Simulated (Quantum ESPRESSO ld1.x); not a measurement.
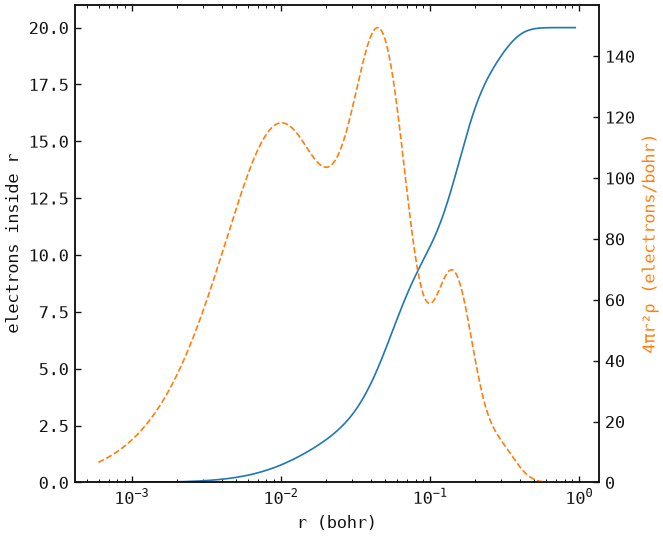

Po⁶⁴⁺ (Z = 84, 20 electrons); electrons: [Ar] 4s2. All numbers are computed, not measured: scalar-relativistic Kohn-Sham, relativistic LDA (MacDonald-Vosko exchange, VWN5 correlation), spin-unpolarised, spherical densities, point nucleus (Quantum ESPRESSO ld1.x 7.5).

The plot shows the number of electrons inside radius r (solid) and the radial density 4πr²ρ (dashed).

### Describe it and give its main numbers.

The count levels off at 20 electrons. Half of them lie within 0.0936 bohr, 90 % within 0.254 bohr and 99 % within 0.427 bohr. The radial density has minima at 0.0200 and 0.0992 bohr, where the count stands at 1.9 and 10.3; these part the shells that the density resolves.

The calculation behind this needed 1.6 s of wall time on one thread (processor not recorded).
